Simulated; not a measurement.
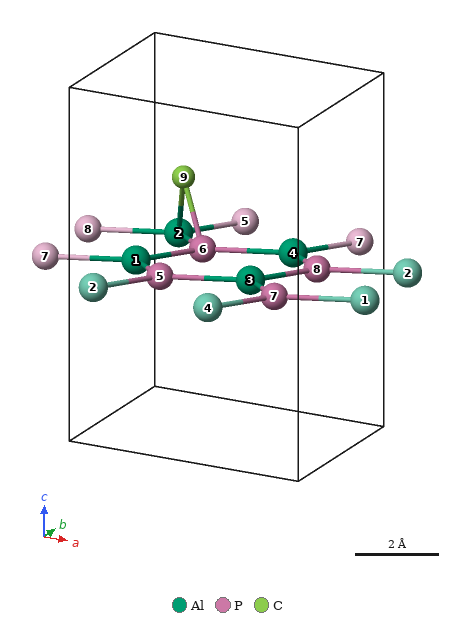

Figure 1. The input geometry (ball-and-stick view of the cell of the calculation, with the vacuum cut short, seen slightly off an axis; neighbours outside the cell are drawn fainter; atoms are numbered from 1 in the order of the input).

Run report: Al₄P₄C, single-point calculation

Al₄P₄C (slab, 9 atoms in the cell), computed with DFT, PBE, dispersion d3bj, plane waves, PAW, spin-polarised (unnamed code).

Figures and captions count atoms from 1; the log counts them from 0 in places.

Input file
```yaml
crystal:
  lattice:
    - [7.8526127761, -1.0e-10, 0.0]
    - [-3.926306388, 6.8005621502, 0.0]
    - [0.0, 0.0, 15.5087561536]
  atoms:
    - { symbol: Al, position: [0.1666666667, 0.3333333333, 0.2584834086] }
    - { symbol: Al, position: [0.1666666667, 0.8333333333, 0.2584834086] }
    - { symbol: Al, position: [0.6666666667, 0.3333333333, 0.2584834086] }
    - { symbol: Al, position: [0.6666666667, 0.8333333333, 0.2584834086] }
    - { symbol: P, position: [0.3333333333, 0.1666666667, 0.2579188144] }
    - { symbol: P, position: [0.3333333333, 0.6666666667, 0.2579188144] }
    - { symbol: P, position: [0.8333333333, 0.1666666667, 0.2579188144] }
    - { symbol: P, position: [0.8333333333, 0.6666666667, 0.2579188144] }
    - { symbol: C, position: [0.25, 0.6666666667, 0.3662382457], spin: 2.0 }
basis:
  ecutwfc: 420
kpoints:
  mp_grid: { grid: [6, 6, 1] }
hamiltonian:
  xc: pbe
  pseudopotentials: { kind: paw, source: jth }
  dispersion: d3bj
scf:
  occupations: { method: gaussian, width: 0.05 }
output:
  forces: true
  eigenvalues: true
magnetization:
  spin_polarized: true
efield:
  axis: 3
  dipole_correction: true
  ramp_width: 0.04
```

Run as:
```bash
dft run input.yaml --threads 1 --pin off --max-ram 3072MiB --backend cpu --events-out ev --progress --plain --runs-dir out
```

The program's output
```
Warning: basis.ecutwfc = 420 eV is below the records' recommended 840 eV, and the density's cutoff is lower with it unless basis.ecutrho_ratio is high enough to keep the records' density cutoff: compare with a run at a higher cutoff
Warning: [file] the checks of this Al dataset prove no rule for summing its radial tables, as where they were carried onto another mesh than they were made on, and Gregory's rule is taken, under which a leading mesh point left out moves its sums only by what lay on the interval it spanned. That does not make them correct, and they differ from Quantum ESPRESSO's on this file; a re-export a fraction of a mesh step off can move them. hamiltonian.pseudopotentials.radial_quadrature: simpson_from_first_knot sums it by `pw.x`'s rule; on a PAW file no value gives `pw.x`'s numbers. What more to know: hamiltonian.pseudopotentials.radial_quadrature, in the input reference
Warning: [file] the checks of this P dataset prove no rule for summing its radial tables, as where they were carried onto another mesh than they were made on, and Gregory's rule is taken, under which a leading mesh point left out moves its sums only by what lay on the interval it spanned. That does not make them correct, and they differ from Quantum ESPRESSO's on this file; a re-export a fraction of a mesh step off can move them. hamiltonian.pseudopotentials.radial_quadrature: simpson_from_first_knot sums it by `pw.x`'s rule; on a PAW file no value gives `pw.x`'s numbers. What more to know: hamiltonian.pseudopotentials.radial_quadrature, in the input reference
Warning: [file] the checks of this C dataset prove no rule for summing its radial tables, as where they were carried onto another mesh than they were made on, and Gregory's rule is taken, under which a leading mesh point left out moves its sums only by what lay on the interval it spanned. That does not make them correct, and they differ from Quantum ESPRESSO's on this file; a re-export a fraction of a mesh step off can move them. hamiltonian.pseudopotentials.radial_quadrature: simpson_from_first_knot sums it by `pw.x`'s rule; on a PAW file no value gives `pw.x`'s numbers. What more to know: hamiltonian.pseudopotentials.radial_quadrature, in the input reference
Engine: dft, x86_64-unknown-linux-gnu
Pseudopotentials: kind: paw
Pseudopotential: Al, paw, valence charge 3, recommended cutoff 570 eV (normal), Al.paw
Pseudopotential: P, paw, valence charge 5, recommended cutoff 840 eV (normal), P.paw
Pseudopotential: C, paw, valence charge 4, recommended cutoff 780 eV (normal), C.paw
Functional definition: PBE
  parameter kappa = 0.804
  parameter beta = 0.06672455060314922
  exchange = pbe_x(kappa = kappa, mu = beta*pi^2/3)
  correlation = pbe_c(beta = beta)
Crystal: 9 atoms, lattice volume = 828.201 Å³
Basis set: ecut = 420 eV, 16149 PW (Γ), exchange–correlation on 150×150×300 points (8 copies of the dense FFT grid, shifted against one another)
Bands: 28, of which v1, the nominal top of the filled ones, is band 18 counted from 1 (17 counted from 0)
Symmetry: 1 space group operations
k-points: 20 of 36 (time reversal used)
Non-local potential: Al, projectors of the file, l = 0: 2, l = 1: 2
Non-local potential: P, projectors of the file, l = 0: 2, l = 1: 2
Non-local potential: C, projectors of the file, l = 0: 2, l = 1: 2
PAW form: soft (Blöchl's): semilocal exchange-correlation on the pseudo side does not see the compensation charge
PAW one-centre angular grid: Al, 110 points (default); XC on 64 Gauss nodes
PAW one-centre angular grid: P, 110 points (default); XC on 89 of its mesh's 817 points in the sphere
PAW one-centre angular grid: C, 110 points (default); XC on 81 of its mesh's 739 points in the sphere
Initial density: superposition of atomic densities (neutral atoms: chi_scale 0, normalization atom)
Starting moments: Σ|m| = 2 μB on 1 of 9 sites
Initial wavefunctions: pseudopotential atomic-orbital guess
Functional: x = pbe(κ = 0.804, μ = 0.2195149727645171), c = pbe(β = 0.06672455060314922)
SCF iter   1: F=—  HF=-5422.617927 eV  |F-HF|=—  |Δ(HF+E_count)|=         —  Δρ=1.58e-2 (↑1.35e-2 ↓1.58e-2)  dr2=1.22e1  dr2_m=1.57e-1  M=2.000 μB ∫|m|=2.096 μB  β_m=0.30  ethr=3.10e-3  p=-0.000 e·Å  D=-1.29e-8 V/Å  ΔV_dip=0.00 eV  dr2_dipole=2.70e-1  V_vac-E_F(+/−)=6.63/6.63 eV  ⟨swp⟩=16.8  Hψ=11972  notcnv=0  defer=1
efield: sawtooth ramp at fractional position 0.7921 (placed from the atoms, in the widest stretch of the axis that holds none; the zero of the levels goes with the place), width 0.0400; the density the first Hamiltonian is built on has a dipole p = -0.000 e·Å; the dipole correction subtracts the counter field D = -1.29e-8 V/Å, which shifts the + side's vacuum level by +0.00 eV against the − side's; the planar-averaged density in the ramp window peaks in size at 1.7e-7 e/Å³
preconditioner: auto → Resta (q_TF=auto, 1.618 Å⁻¹)  ε∞=1.9  [insulator: Δε(μ)=1.033 eV  Ē_g=7.955 eV  σ=0.050 eV  W_gap=1.00  n_scr=54 (ndim 8)  ℏωp=7.5 eV  f_vac=0.623  D(μ)=0.00/eV (n_scr^D=0)  ε∞_Penn≈1.9  vacuum switching on, ρ_ref=4.6e-3 e/Å³]
spin=Collinear: Resta preconditioning applied to the charge; magnetization (m = ρ↑ − ρ↓) channel mixes plain (no charge-response kernel on spin).
SCF iter   2: F=—  HF=-5420.088912 eV  |F-HF|=—  |Δ(HF+E_count)|=    2.53e0  Δρ=8.56e-3 (↑8.09e-3 ↓8.56e-3)  dr2=2.62e0  dr2_m=1.02e-1  M=2.000 μB ∫|m|=2.081 μB  β_m=0.30  ethr=3.10e-3  p=-0.286 e·Å  D=-6.25e-2 V/Å  ΔV_dip=0.97 eV  dr2_dipole=1.28e-3  V_vac-E_F(+/−)=5.97/5.00 eV  ⟨swp⟩=4.2  Hψ=2815  notcnv=0  defer=160  κ⁻¹=1.0e0(r=1)
SCF iter   3: F=—  HF=-5419.627187 eV  |F-HF|=—  |Δ(HF+E_count)|=   4.62e-1  Δρ=5.33e-3 (↑4.93e-3 ↓5.33e-3)  dr2=6.21e-1  dr2_m=6.46e-2  M=2.000 μB ∫|m|=2.084 μB  β_m=0.30  ethr=3.10e-3  p=-0.270 e·Å  D=-5.90e-2 V/Å  ΔV_dip=0.92 eV  dr2_dipole=4.35e-4  V_vac-E_F(+/−)=5.59/4.68 eV  ⟨swp⟩=3.1  Hψ=2072  notcnv=0  defer=161  κ⁻¹=1.1e-1(r=2)
SCF iter   4: F=—  HF=-5419.583064 eV  |F-HF|=—  |Δ(HF+E_count)|=   4.41e-2  Δρ=3.12e-3 (↑3.12e-3 ↓2.93e-3)  dr2=9.48e-2  dr2_m=4.23e-2  M=2.000 μB ∫|m|=2.084 μB  β_m=0.30  ethr=1.73e-3  p=-0.292 e·Å  D=-6.38e-2 V/Å  ΔV_dip=0.99 eV  dr2_dipole=6.81e-5  V_vac-E_F(+/−)=5.31/4.32 eV  ⟨swp⟩=3.3  Hψ=1978  notcnv=0  defer=161  κ⁻¹=5.1e-3(r=3)
SCF iter   5: F=—  HF=-5419.609000 eV  |F-HF|=—  |Δ(HF+E_count)|=   2.59e-2  Δρ=1.85e-3 (↑1.85e-3 ↓1.84e-3)  dr2=5.20e-3  dr2_m=2.48e-2  M=2.000 μB ∫|m|=2.085 μB  β_m=0.30  ethr=2.63e-4  p=-0.308 e·Å  D=-6.73e-2 V/Å  ΔV_dip=1.04 eV  dr2_dipole=9.48e-5  V_vac-E_F(+/−)=5.22/4.18 eV  ⟨swp⟩=3.9  Hψ=2138  notcnv=0  defer=159  κ⁻¹=3.0e-4(r=4)
SCF iter   6: F=—  HF=-5419.627156 eV  |F-HF|=—  |Δ(HF+E_count)|=   1.82e-2  Δρ=1.51e-3 (↑1.51e-3 ↓1.36e-3)  dr2=1.10e-3  dr2_m=1.55e-2  M=2.000 μB ∫|m|=2.087 μB  β_m=0.30  ethr=1.44e-5  p=-0.318 e·Å  D=-6.96e-2 V/Å  ΔV_dip=1.08 eV  dr2_dipole=2.86e-5  V_vac-E_F(+/−)=5.21/4.13 eV  ⟨swp⟩=2.0  Hψ=1707  notcnv=0  defer=159  κ⁻¹=2.5e-5(r=5)
SCF iter   7: F=—  HF=-5419.637486 eV  |F-HF|=—  |Δ(HF+E_count)|=   1.03e-2  Δρ=1.16e-3 (↑1.06e-3 ↓1.16e-3)  dr2=4.75e-4  dr2_m=9.30e-3  M=2.000 μB ∫|m|=2.088 μB  β_m=1.20  ethr=3.06e-6  p=-0.313 e·Å  D=-6.84e-2 V/Å  ΔV_dip=1.06 eV  dr2_dipole=3.83e-5  V_vac-E_F(+/−)=5.21/4.15 eV  ⟨swp⟩=2.5  Hψ=1858  notcnv=0  defer=159
Mixer restart at iter 7: flushing history
spin-set hold released at iteration 7 (site moments contracting): the magnetisation degrees of freedom join the quasi-Newton model from the next iteration; the mixer history was flushed
SCF iter   8: F=—  HF=-5419.653152 eV  |F-HF|=—  |Δ(HF+E_count)|=   1.57e-2  Δρ=2.64e-4 (↑2.64e-4 ↓1.87e-4)  dr2=3.22e-4  dr2_m=3.29e-4  M=2.000 μB ∫|m|=2.095 μB  β_m=1.20  ethr=1.32e-6  p=-0.316 e·Å  D=-6.91e-2 V/Å  ΔV_dip=1.07 eV  dr2_dipole=5.26e-6  V_vac-E_F(+/−)=5.20/4.12 eV  ⟨swp⟩=4.3  Hψ=2795  notcnv=0  defer=159  κ⁻¹=1.0e0(r=1)
density mixer auto → broyden: gapped, with many states about μ (density of states about μ 0.26 of a free-electron gas's, 54 screened modes)
SCF iter   9: F=—  HF=-5419.653633 eV  |F-HF|=—  |Δ(HF+E_count)|=   4.82e-4  Δρ=7.78e-5 (↑5.71e-5 ↓7.78e-5)  dr2=9.71e-5  dr2_m=5.15e-6  M=2.000 μB ∫|m|=2.094 μB  β_m=1.20  ethr=8.95e-7  p=-0.315 e·Å  D=-6.88e-2 V/Å  ΔV_dip=1.07 eV  dr2_dipole=4.29e-7  V_vac-E_F(+/−)=5.19/4.13 eV  ⟨swp⟩=2.5  Hψ=1948  notcnv=0  defer=159  κ⁻¹=4.6e-2(r=2)
SCF iter  10: F=—  HF=-5419.653737 eV  |F-HF|=—  |Δ(HF+E_count)|=   1.04e-4  Δρ=4.21e-5 (↑3.64e-5 ↓4.21e-5)  dr2=3.45e-5  dr2_m=2.12e-7  M=2.000 μB ∫|m|=2.093 μB  β_m=1.20  ethr=2.70e-7  p=-0.315 e·Å  D=-6.89e-2 V/Å  ΔV_dip=1.07 eV  dr2_dipole=1.90e-7  V_vac-E_F(+/−)=5.20/4.13 eV  ⟨swp⟩=2.0  Hψ=1780  notcnv=0  defer=159  κ⁻¹=2.4e-3(r=3)
SCF iter  11: F=—  HF=-5419.653756 eV  |F-HF|=—  |Δ(HF+E_count)|=   1.85e-5  Δρ=1.53e-5 (↑1.53e-5 ↓1.43e-5)  dr2=5.72e-6  dr2_m=5.65e-8  M=2.000 μB ∫|m|=2.093 μB  β_m=1.20  ethr=9.58e-8  p=-0.316 e·Å  D=-6.90e-2 V/Å  ΔV_dip=1.07 eV  dr2_dipole=4.06e-8  V_vac-E_F(+/−)=5.20/4.12 eV  ⟨swp⟩=2.0  Hψ=1687  notcnv=0  defer=159  κ⁻¹=3.9e-4(r=4)
SCF iter  12: F=—  HF=-5419.653763 eV  |F-HF|=—  |Δ(HF+E_count)|=   7.50e-6  Δρ=5.42e-6 (↑5.34e-6 ↓5.42e-6)  dr2=1.04e-6  dr2_m=1.25e-8  M=2.000 μB ∫|m|=2.093 μB  β_m=1.20  ethr=1.59e-8  p=-0.316 e·Å  D=-6.90e-2 V/Å  ΔV_dip=1.07 eV  dr2_dipole=1.35e-10  V_vac-E_F(+/−)=5.19/4.12 eV  ⟨swp⟩=2.0  Hψ=1651  notcnv=0  defer=159  κ⁻¹=1.4e-4(r=5)
SCF iter  13: F=—  HF=-5419.653765 eV  |F-HF|=—  |Δ(HF+E_count)|=   1.70e-6  Δρ=2.45e-6 (↑2.45e-6 ↓2.22e-6)  dr2=1.93e-7  dr2_m=1.35e-9  M=2.000 μB ∫|m|=2.093 μB  β_m=1.20  ethr=2.89e-9  p=-0.316 e·Å  D=-6.90e-2 V/Å  ΔV_dip=1.07 eV  dr2_dipole=4.02e-10  V_vac-E_F(+/−)=5.19/4.12 eV  ⟨swp⟩=2.0  Hψ=1674  notcnv=0  defer=159  κ⁻¹=1.1e-5(r=6)
SCF iter  14: F=-5419.653765 eV  HF=-5419.653765 eV  |F-HF|=8.46e-9  |Δ(HF+E_count)|=   1.00e-7  Δρ=9.35e-7 (↑8.28e-7 ↓9.35e-7)  dr2=1.99e-8  dr2_m=6.09e-10  M=2.000 μB ∫|m|=2.093 μB  ethr=2.78e-10  p=-0.316 e·Å  D=-6.90e-2 V/Å  ΔV_dip=1.07 eV  dr2_dipole=7.86e-12  V_vac-E_F(+/−)=5.19/4.12 eV  ⟨swp⟩=22.5  Hψ=9356  notcnv=0
SCF 1 converged in 14 iterations: F = -5419.653765 eV  dr2 = 1.99e-8
  greatest PAW one-centre occupation: 0.523 electrons in one spin orbital (limit 2), on the C atom at site 8 (counted from 0), in its partial waves of l = 0
```

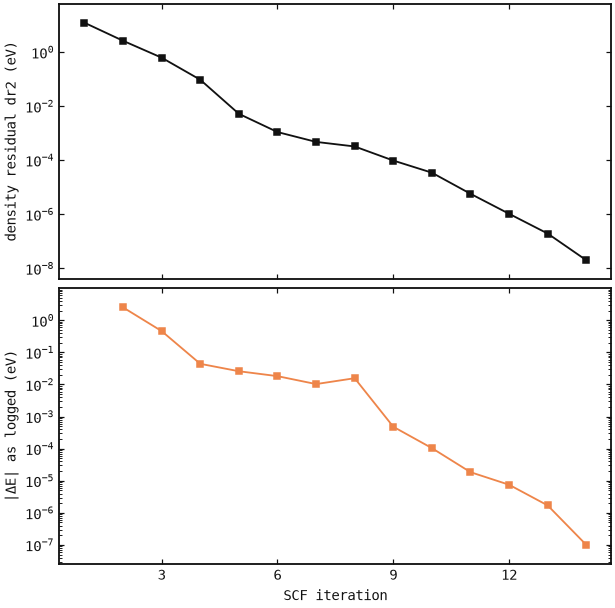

Figure 2. Convergence of the self-consistent field: density residual dr2 and size of the energy change against the SCF iteration. The residual falls at every step.

```
this state was not tested for a lower state beside it, because the mixer in use, unlike msr1, does not test its closes by its own steps (another_mixer; see scf.mixing.algorithm and scf.lower_state_search)
SCF converged after 14 iterations
Magnetization: 2.0000 μB (19.0000 up, 17.0000 down)
Absolute magnetization: 2.0939 μB (∫|ρ↑−ρ↓|, with the PAW one-centre terms)
Spin contamination: 0.0090 ħ² per cell (⟨S²⟩ above its minimum at these occupations)
Per-site moments (μB) at R_I (Å): [(0.02799691410198932, 0.9350842711017401), (0.03812592446420745, 0.9350842711017404), (0.0025359716841307227, 0.9350842711017406), (0.03491831141352729, 0.9350842711017409), (0.022412545123477266, 0.9350842711017401), (0.023452942780306404, 0.7436771855120625), (0.014373244947392295, 0.9350842711017406), (0.024245465611155568, 0.9350842711017409), (0.6578879762638595, 0.7436771855120625)]
Free energy (F): -5419.653765 eV
Harris-Foulkes:  -5419.653765 eV  (|F-HF|=8.46e-9)
Internal energy: -5419.653765 eV  (E = F + TS)
E sigma→0 (E₀):  -5419.653765 eV
Fermi energy:    -2.405983 eV
Dipole field:    D = -0.069004 V/Å  (p = -0.315828 e·Å, saw-weighted, corrected)
Work function:   Φ+ = 5.1938 eV   Φ− = 4.1236 eV
Levels:          The Fermi level and band energies are counted from a zero that moves with the ramp; work functions are not
--- Per-component energies (eV) ---
  E_band       = -282.482036
  E_kinetic    = 443.562133
  E_local      = -4484.311445  (includes V_loc(G=0)·N_el)
  E_nonlocal   = 266.388863
  E_hartree    = 1977.235434
  E_xc         = -414.187876
  E_vxc        = -433.379253  (∫ρ·V_xc dr)
  E_paw        = -4278.140932  (= ΣΔE_a)
  E_vpaw       = -27.616566  (= ΣTr[D̂ρ^β])
  E_aug_tail   = -0.000099  (compensation charges beyond the density's cutoff)
  E_efield     = 0.010897  (sawtooth field / dipole correction)
  E_vefield    = -1.593841  (∫n·V_field dr)
  E_ewald      = 1070.929891
  E_disp       = -1.140630  (pairwise vdW)
  E_smearing   = -0.000000  (= −TS)
  E_closure    = -0.000000  (closes the sum)
  Σ components = -5419.653765   (vs F -5419.653765, Δ=0.00e0)
--- Forces (eV/Å), atoms counted from 1 ---
  atom   1  Al    -0.02684925    -0.65611093     0.06737040
  atom   2  Al    -0.37713680    -0.08792807     1.10920204
  atom   3  Al    -0.04393434     0.08611403     0.06729313
  atom   4  Al     0.92430015     0.36552525    -0.18746343
  atom   5  P      0.03511298     0.12154708    -0.06027274
  atom   6  P      0.55806341    -0.13797621    -0.87730026
  atom   7  P     -0.05075972    -0.01679676    -0.02119909
  atom   8  P     -0.23002267    -0.02898505    -0.15124696
  atom   9  C     -0.78873813     0.35456826     0.05466676
  max |Σ_I F_I| component: 1.05e-3 eV/Å
--- Band table (eV; the first three rows and the last of 40) ---
  k-point 0 ↑: bands = ["-16.1543", "-13.7785", "-12.8613", "-12.8083", "-10.8786", "-9.2995", "-8.9597", "-8.7850", "-6.1236", "-6.0222", "-5.4980", "-5.1103", "-4.8049", "-4.7372", "-4.6632", "-3.9062", "-3.8110", "-3.1993", "-3.1129", "-1.6549", "-1.3613", "-1.2715", "-1.1091", "-0.9426", "-0.0428", "0.4292", "0.7636", "1.0516"]
  k-point 1 ↑: bands = ["-16.1482", "-13.7566", "-12.8998", "-12.8677", "-10.8886", "-9.1155", "-8.8834", "-8.6305", "-6.3477", "-6.1319", "-5.6071", "-5.1751", "-5.0778", "-4.8010", "-4.7159", "-4.0174", "-3.8724", "-3.1554", "-3.0488", "-1.3917", "-1.1304", "-0.9252", "-0.7726", "-0.7460", "-0.0332", "0.4875", "0.8296", "1.1045"]
  k-point 2 ↑: bands = ["-16.1358", "-13.6968", "-13.0802", "-12.8898", "-10.8988", "-8.7689", "-8.6866", "-8.1608", "-6.8203", "-6.4680", "-6.0187", "-5.6272", "-5.0126", "-4.9636", "-4.7293", "-4.2785", "-3.9100", "-3.0371", "-2.9309", "-1.1485", "-0.8482", "-0.5290", "-0.0421", "0.1249", "0.2675", "0.6941", "0.9786", "1.3582"]
  k-point 19 ↓: bands = ["-15.5733", "-13.5664", "-13.2438", "-12.8087", "-9.8959", "-8.6082", "-8.3791", "-7.2780", "-6.9477", "-6.6369", "-6.5957", "-5.4751", "-4.9939", "-4.8416", "-4.3890", "-3.9726", "-3.7274", "-1.7691", "-1.3729", "-0.8296", "-0.4782", "-0.2021", "0.1326", "0.4005", "1.2187", "1.3933", "1.4088", "1.5221"]
```

Results in brief

- outcome: converged
- electrons treated: 36
- free energy: −5419.6538 eV
- Fermi energy: −2.406 eV
- gap on the k-point mesh: 0.64 eV
- net moment of the cell: 2.00 μB
- integrated absolute moment: 2.09 μB
- largest force (length of the vector): 1.175 eV/Å
- hardware: 1 thread of Intel Xeon @ 2.50GHz (Skylake/Cascade Lake), 32 GiB of memory available, shared host
- wall time: 2.1 min
- peak memory: 1.8 GiB

Remarks

Settings chosen away from the usual ones: hamiltonian.pseudopotentials set to {"kind": "paw", "source": "jth"}. These settings are looser than, or depart from, a standard set-up, so the numbers are not reference values for this system. Notes on the run: the cutoff is below the recommended one; the state was not tested for a lower one.
